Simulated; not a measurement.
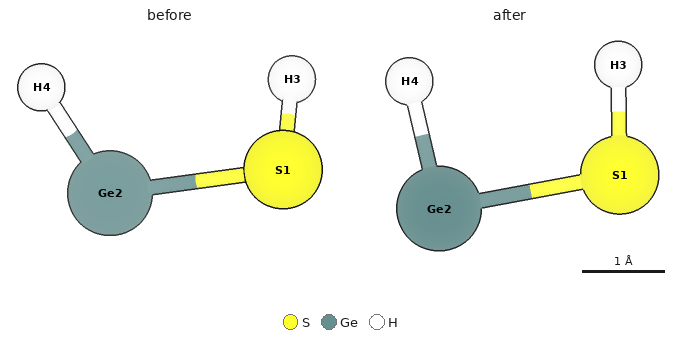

The structure of GeH2S before (left) and after (right) a relaxation, at one scale.

A ball-and-stick model, seen face on.

The run was meant to prepare an end point of a later path (hydrogen shift) calculation, from a guessed geometry; whether the relaxed structure still is that end point isn't judged here.

Method: RKS revPBE-D4/def2-SVP. (no spin polarisation; force threshold 0.02 eV/Å; at most 50 steps)

Q: Describe what moved and what it gained.

A: The largest move after the best rigid fit is that of H4, 0.42 Å. Largest moves by element: H 0.42 Å, Ge 0.37 Å, S 0.34 Å. Near-neighbour distances that change, for instance: S1–H3 1.324 → 1.363 Å, Ge2–H4 1.604 → 1.619 Å, S1–Ge2 2.261 → 2.269 Å. Bond angles that change, for instance: S1–Ge2–H4 108.8° → 92.7°, Ge2–S1–H3 91.4° → 99.6°. Among other motions, groups turn about S1–Ge2 by about 55°. The energy falls by 14.0 kcal/mol in 5 accepted moves (6 points after the start). The largest force component goes from 1.2 to 0.018 eV/Å. The line search rejected the trial step at point 4 of the run, counted from 0. Cost: 8.1 s on 1 thread of Intel(R) Xeon(R) Processor @ 2.70GHz (shared host), peak memory 0.12 GiB.
